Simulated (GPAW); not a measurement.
# N K-edge XANES of wurtzite (AlN)₁₋ₓ(InN)ₓ at x = 0.75, part 3 of 3

Aim: the N K edge in wurtzite (AlN)₁₋ₓ(InN)ₓ at x = 0.75, one member of a composition series.

GPAW 26.7.0; X-ray absorption from dipole matrix elements to empty bands, plane-wave PAW PBE.

So far. Step 5 (Spectrum with XCH, N atom 2): Main maxima below 24 eV (height): 3.9 eV (1.98), 5.4 eV (2.13), 8.2 eV (1.54) and 23.2 eV (1.05). A K edge sees empty p states on the absorber. Step 5 (Spectrum with XCH, N atom 2): The total-energy difference is 405.02 eV. One term is added: -7.82 eV, since the hole is spin-paired here and a spin-polarised one costs that much less in the free atom (computed apart). The photon energy is then 397.20 eV. The functional leaves an error of a few eV in such absolute values.

### Step 7. Spectrum with XCH, Al atom 13

The holes are 5.5 Å apart. The excited electron is kept in the cell, where it fills the lowest empty states and screens the hole. After the field has converged, empty bands are computed with the density fixed and the dipole matrix elements are summed.

The absorber has 4 N at 1.91 Å (tetrahedral).

File xas.py:

```python
import numpy as np
from ase import Atoms
from ase.parallel import parprint, paropen
from gpaw import GPAW, PW, FermiDirac, Mixer, MixerDif, setup_paths
from gpaw.test import gen
setup_paths.insert(0, '.')
gen('Al', name='fch1s', xcname='PBE', corehole=(1, 0, 1), write_xml=True)
from gpaw.mpi import world
world.barrier()

atoms = Atoms('InNInNInNInNInNInNAlNAlN',
    cell=[[6.8735, 0, 0],
     [0, 5.952626, 0],
     [0, 0, 5.52275]],
    scaled_positions=[[0.9838842, 0.996047, 0.0003713],
     [0.9737982, 0.3462618, 0.1060995],
     [0.9841738, 0.3377814, 0.5002374],
     [0.9734234, 0.9876664, 0.6061437],
     [0.2498517, 0.4961666, 0.0031508],
     [0.2496372, 0.8431492, 0.1121584],
     [0.2494773, 0.8376327, 0.5032688],
     [0.2499063, 0.4905743, 0.6121197],
     [0.5153066, 0.9960826, 0.0005269],
     [0.5260028, 0.3461542, 0.106245],
     [0.5156524, 0.3376119, 0.5004612],
     [0.5256549, 0.9874147, 0.6063051],
     [0.7498311, 0.5091856, 0.0005741],
     [0.7497162, 0.7963962, 0.1547412],
     [0.749558, 0.8246337, 0.500673],
     [0.7498669, 0.5373266, 0.6546832]],
    pbc=True)
atoms.calc = calc = GPAW(legacy_gpaw=True, mode=PW(500, force_complex_dtype=True), xc='PBE', setups={12: 'fch1s'},
    kpts={'size': (3, 3, 3), 'gamma': True}, occupations=FermiDirac(0.04),
    charge=-1, mixer=Mixer(0.1, 5, 50), maxiter=150,
    convergence={'density': 0.0001, 'eigenstates': 1e-6}, txt='scf.txt')
energy = atoms.get_potential_energy() + calc.get_reference_energy()
ef = calc.get_fermi_level()
out = dict(energy=energy, fermi=ef, forces=atoms.get_forces().tolist())
parprint(f'all-electron energy {energy:.4f} eV, Fermi level {ef:.4f} eV')
ev = np.array([[calc.get_eigenvalues(k, s) for k in range(len(calc.get_ibz_k_points()))] for s in range(calc.get_number_of_spins())])
out['homo'], out['lumo'], out['counts'] = ev[ev < ef].max(), ev[ev > ef].min(), sorted(set((ev < ef).sum((0, 2)).tolist()))
out['filled'] = (ev[:, 0] < ef).sum(1).tolist()

from ase.units import Ha
from gpaw.xas import dipole_matrix_elements
nb = int(calc.get_number_of_electrons() / 2) + 117
top, nb = nb, nb + 8 + nb // 12
nscf = calc.fixed_density(kpts={'size': (4, 4, 4), 'gamma': True}, nbands=nb,
    convergence={'bands': top, 'eigenstates': 5e-3}, maxiter=60, txt='nscf.txt')
cell = atoms.cell.array
ops = [cell.T @ U.T @ np.linalg.inv(cell.T) for U in nscf.wfs.kd.symmetry.op_scc]
filled = [62]  # bands filled in the ground state, by spin
E = np.arange(-6, 30, 0.1)
fwhm = np.interp(E, [4, 25], [0.9, 3.5])
Y, X, zero, highest = 0, 0, 1e9, 1e9
for spin in range(nscf.get_number_of_spins()):
    wfs = nscf.wfs
    mine = wfs.bd.get_slice()  # this rank's bands
    A = dipole_matrix_elements(wfs.setups[12])
    eps = np.zeros((wfs.kd.nibzkpts, nb))
    d = np.zeros((3, A.shape[1], wfs.kd.nibzkpts, nb), complex)
    for kpt in wfs.kpt_u:
        if kpt.s == spin and 12 in kpt.P_ani:
            eps[kpt.k, mine] = kpt.eps_n * Ha
            d[:, :, kpt.k, mine] = (kpt.weight * wfs.nspins / 2) ** 0.5 * np.inner(A, kpt.P_ani[12])
    world.sum(eps)
    world.sum(d)
    T = np.einsum('amkn,bmkn->abkn', d, d.conj()).real
    T = sum(np.einsum('ai,ijkn,bj->abkn', R, T, R) for R in ops) / len(ops)
    empty = np.ones_like(eps, bool) & (np.arange(nb) >= filled[spin])
    zero, highest = min(zero, eps[empty].min()), min(highest, eps[:, top - 1].min())
    lines = [(eps, T, empty)] if spin == 0 else lines + [(eps, T, empty)]
for eps, T, empty in lines:
    f = np.einsum('aakn->akn', T).reshape(3, -1)
    x = eps.ravel() - zero
    w = np.interp(x, E, fwhm) / 2.35482
    g = np.exp(-0.5 * ((E[:, None] - x) / w) ** 2) / (w * (2 * np.pi) ** 0.5)
    Y = Y + (f * empty.ravel()) @ g.T
    X = X + (f * ~empty.ravel()) @ g.T
out.update(E=E.round(2).tolist(), xas=Y.tolist(), xes=X.tolist(), zero=zero, valid=highest - zero, nk=len(eps), nb=nb)
for i in range(0, len(E), 10):
    parprint(f'{E[i]:7.2f}', *(f'{v:10.3e}' for v in Y[:, i]))
import json
with paropen('out.json', 'w') as f:
    json.dump(out, f)
```

The run is started by

```bash
$ OMP_NUM_THREADS=1 mpirun -n 4 gpaw python xas.py
```

Numbers of over 12 decimals in the logs are rounded to 6 here.

Log:

```text
Input parameters:
  charge: -1
  convergence: {density: 0.0001,
                eigenstates: 1e-06}
  kpts: {gamma: True,
         size: (3, 3, 3)}
  maxiter: 150
  mixer: {backend: pulay,
          beta: 0.1,
          method: separate,
          nmaxold: 5,
          weight: 50}
  mode: {ecut: 500.0,
         force_complex_dtype: True,
         name: pw}
  occupations: {fixmagmom: False,
[...]
*p    :     0.565617
*d    :     0.000000
--------------------------------

Diagonalizing with gridspacing h=0.050

state   all-electron     PAW
-------------------------------
3s:      -0.681863    -0.682021
3p:      -0.434383    -0.434559
*d:                   -0.135907
*f:                   -0.021975
-------------------------------
all-electron energy -983431.9091 eV, Fermi level 9.2570 eV
[...]
28.00  3.735e-06  3.820e-06  3.477e-06
  29.00  3.405e-06  4.058e-06  3.234e-06
[key lines of the parts left out:]
Converged after 16 iterations.
Dipole moment: (27.202526, 15.381048, -7.207096) |e|*Ang
Free energy:    -98.985298
Fermi level: 9.25699
```

The job ended after 4 min (4 MPI ranks of Arm Neoverse V1, shared host; peak memory 0.63 GiB).

The Al K spectrum, Al atom 13, excited-electron core hole (neutral cell) (energy from the bottom of the conduction band, which holds the excited electron; intensity scaled to a mean of 1 over the first 20 eV):

```
E (eV)  isotropic  ε ∥ x  ε ∥ y  ε ∥ z
  -2.0       0.00   0.00   0.00   0.00
  -0.5       0.00   0.00   0.00   0.00
   1.0       0.01   0.00   0.01   0.01
   2.5       0.20   0.22   0.22   0.16
   4.0       0.83   0.90   0.76   0.84
   5.5       0.98   0.82   1.14   0.98
   7.0       1.50   1.18   1.50   1.82
   8.5       2.23   2.79   2.24   1.65
  10.0       1.21   1.23   1.22   1.17
  11.5       0.93   0.69   0.77   1.33
  13.0       0.65   0.53   0.66   0.76
  14.5       0.69   0.63   0.69   0.74
  16.0       1.15   1.17   1.11   1.17
  17.5       1.39   1.56   1.38   1.23
  19.0       1.29   1.27   1.45   1.15
  20.5       1.11   1.01   1.21   1.12
  22.0       0.87   0.87   0.86   0.88
  23.5       0.70   0.75   0.61   0.73
  25.0       0.59   0.64   0.48   0.63
  26.5       0.51   0.56   0.45   0.53
  28.0       0.48   0.49   0.50   0.45
```

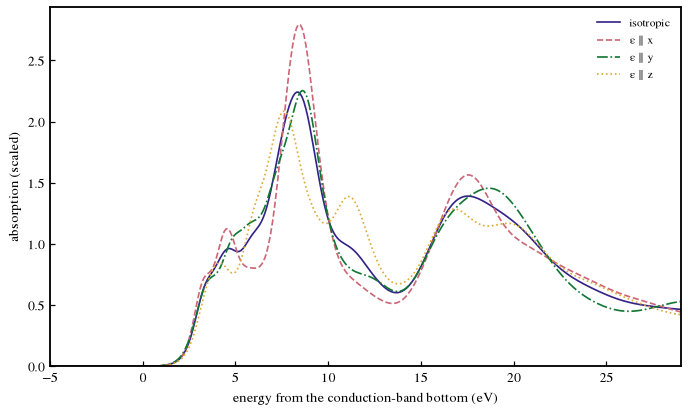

The Al K edge, Al atom 13, excited-electron core hole (neutral cell): main maxima at 8.3 and 17.5 eV.

Main maxima below 24 eV (height): 8.3 eV (2.24) and 17.5 eV (1.39). 

The total-energy difference is 1571.87 eV. One term is added: -13.99 eV, since the hole is spin-paired here and a spin-polarised one costs that much less in the free atom (computed apart). The photon energy is then 1557.88 eV. The tabulated edge of the element is 1559 eV. The functional leaves an error of a few eV in such absolute values.

### Step 8. Summary of results

```yaml
absorber_and_edge: N K, atom 2 of the ground-state input (counted from 1)
surroundings: 1 Al at 1.91 Å, 2 In at 2.17 Å and 1 In at 2.18 Å (distorted tetrahedral)
highest_intensity_below_16_ev: 5.4 eV above the zero, height 2.13
photon_energy_of_the_zero_with_the_added_terms: 397.2 eV (raw 405.0 eV; uncertain by a few eV)
```

The N K edge of atom 2, with 1 Al at 1.91 Å, 2 In at 2.17 Å and 1 In at 2.18 Å (distorted tetrahedral), has its highest intensity of the first 16 eV at 5.4 eV above the zero, near 403 eV in photon energy (uncertain by a few eV), 2.1 times the mean level of the first 20 eV (Gaussian full width 0.9 eV up to 4 eV, rising linearly to 3.5 eV at 25 eV). At the N K edge of atom 2 polarisation matters most near 5.6 eV, where the curves differ by 1.3 on this scale. The holes are only 5.5 Å apart, so the shape is probably not converged with cell size; no larger cell was run here. The mesh is coarse (0.28 Å⁻¹ between points), so small maxima may be mesh ripples.

[Banner, clock and machine lines of the logs are left out without a mark of their own.]

[Logs are printed without paths, hosts, clocks, repeated set-up lines and the standing remarks that a program may print on its own settings, such as how far it seeks lower states.]

[Hosts, paths, dates, database ids (printed as entryN), source tags and the programs' standing remarks are cut or masked in the printed files.]

[Lists of maxima count a maximum above −3 eV only where it reaches 4 % of the highest in the window and stands out from its surroundings by 2 % of it (1.5 % where it reaches 55 %); shoulders and weaker maxima are passed over, and of the rest the first, up to two pre-edge ones and the few strongest are named.]
